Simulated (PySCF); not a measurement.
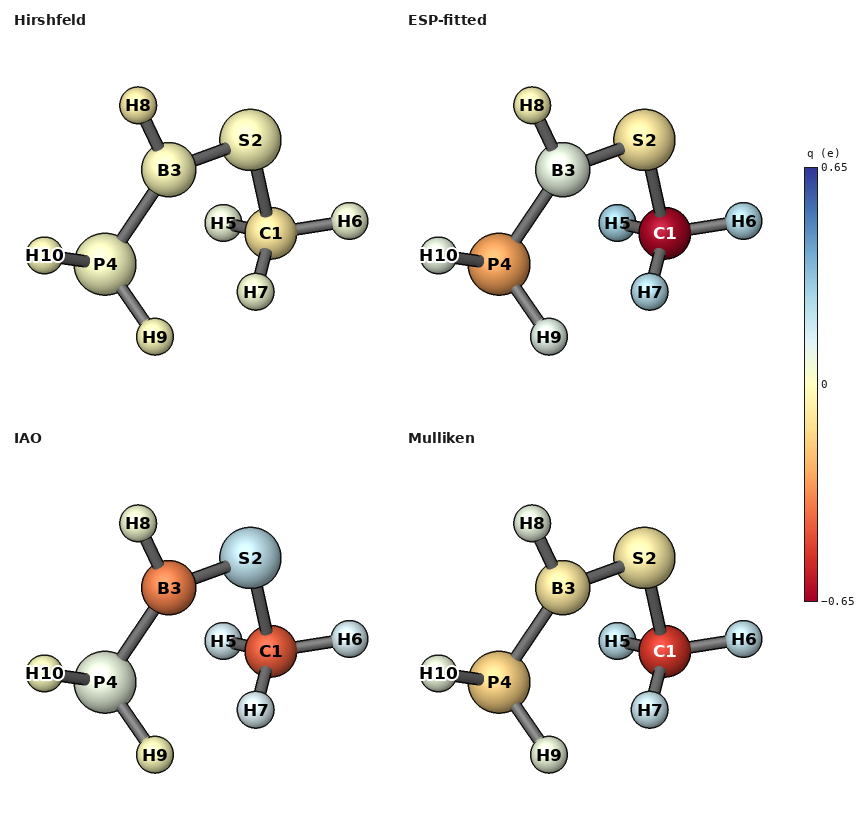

Atomic charges of one calculation by 4 schemes, on one colour scale. Geometry: a distorted geometry made from a computed GFN2-xTB structure, not a minimum. Computed with PBE0/pcSseg-1 (PySCF 2.14.0).

**Which scheme gives the most polar picture (largest mean size of the charges)?**

The ESP-fitted charges are the largest in size here, and the Hirshfeld charges the smallest.

**On which atom do the schemes disagree most?**

On C1 (from −0.63 to −0.09 e).

List the charges (e), one line for each set of equivalent atoms.

```tsv
atom	Hirshfeld	ESP-fitted	IAO	Mulliken
C1	−0.09	−0.63	−0.42	−0.50
S2	−0.01	−0.08	0.21	−0.07
B3	−0.01	0.08	−0.34	−0.08
P4	0.01	−0.27	0.08	−0.15
H5	0.06	0.27	0.16	0.21
H6	0.05	0.24	0.14	0.19
H7	0.04	0.23	0.13	0.18
H8	−0.05	−0.02	0.04	0.08
H9	0.00	0.10	0.00	0.07
H10	−0.01	0.08	0.00	0.07
```

Run time: the PBE0/pcSseg-1 NMR shielding run behind this (10 atoms in its input) took 14 s of wall time on one thread (processor not recorded).
